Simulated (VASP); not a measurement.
## Electronic structure of YPdF in real space

```yaml
crystal:
  lattice:
    - [3.85167, 0.00000, 0.00000]
    - [-1.92583, 3.33564, 0.00000]
    - [0.00000, 0.00000, 4.36427]
  atoms:
    - { symbol: Y, position: [0.00000, 0.00000, 0.00000] }
    - { symbol: Pd, position: [0.66667, 0.33333, 0.50000] }
    - { symbol: F, position: [0.33333, 0.66667, 0.50000] }
```

Space group P-6m2; a cell that goes back to a database of computed crystals (as listed there, or changed since), not necessarily the ambient phase; a generated structure, not necessarily the stable one; computed pressure about 3 GPa in this cell.

Computed with VASP 6.6.1, Kohn-Sham DFT of a periodic cell, PBE, VASP PAW PBE potentials, recommended.

In a PAW calculation such maps are meaningful between the atoms, not at the nuclei.

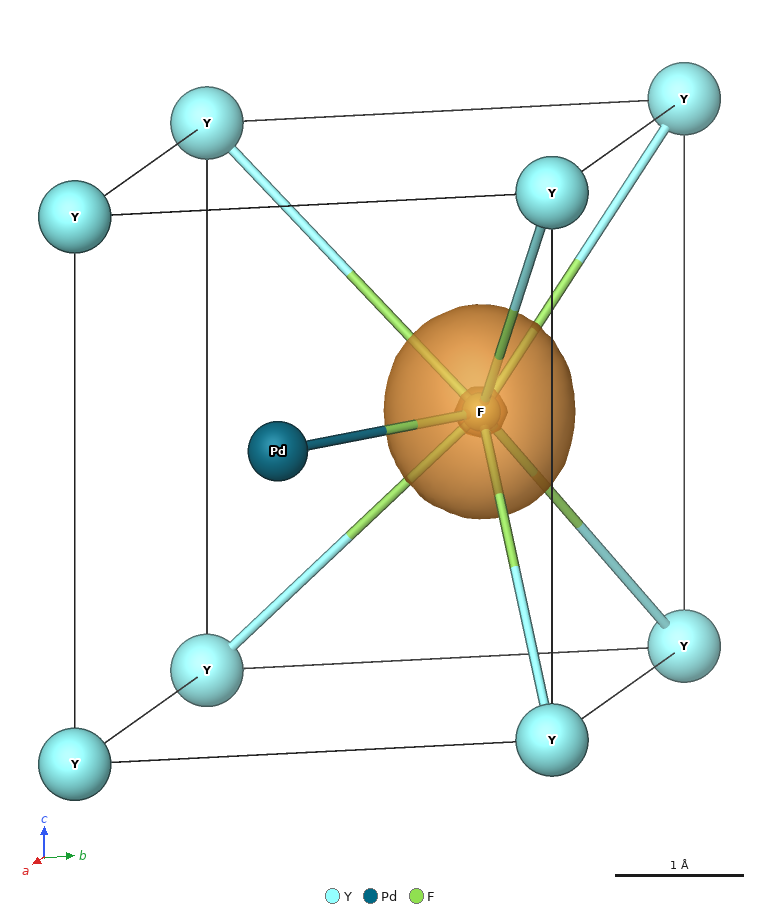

Figure 1. Isosurface of the ELF at 0.65 (orange), seen slightly off an axis. Only the valence region is drawn (cores and ρ < 0.01 e/Å³ removed). Sticks mark near contacts.

> Where are the electrons localised?

At this value the surface marks out one region wrapped around F (its valence shell), counted in one cell of 3 atoms. Any copies at cell faces, edges or corners count once.


Pd–F (2.22 Å): the ELF is about 0.10 at the midpoint; no shared electron pair shows on this line. Y–F (3.12 Å): the ELF is about 0.05 at the midpoint; a closed-shell, largely ionic contact.

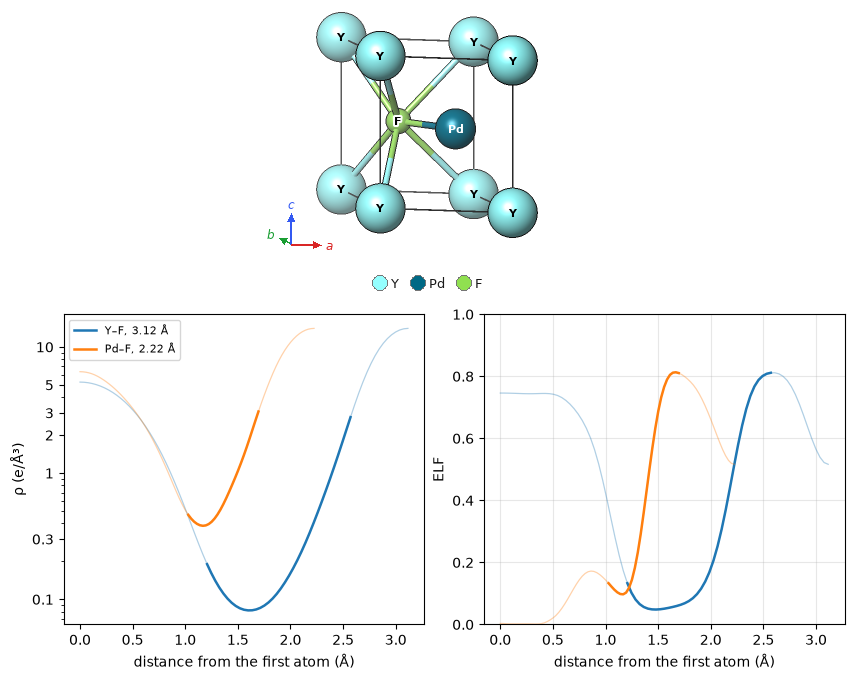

Figure 2. Valence pseudo-density and electron localisation function along straight lines between neighbouring atoms. Thin, pale parts lie inside the atomic spheres. The structure is drawn too.

> What can be read from the curves?

Y–F (3.12 Å): ρ is about 0.08 e/Å³ halfway; the ELF is about 0.05 at the midpoint: a closed-shell, largely ionic contact.
Pd–F (2.22 Å): ρ is about 0.4 e/Å³ halfway; the ELF is about 0.10 at the midpoint: no shared electron pair shows on this line.

Time and hardware: the PBE single point behind this (3 atoms in its input) took 65 s on one MPI rank of AMD EPYC 7R13 (Zen 3). The command was `mpirun -np 1 vasp_std > vasp.out`. The host was shared with other jobs, which can slow a run.
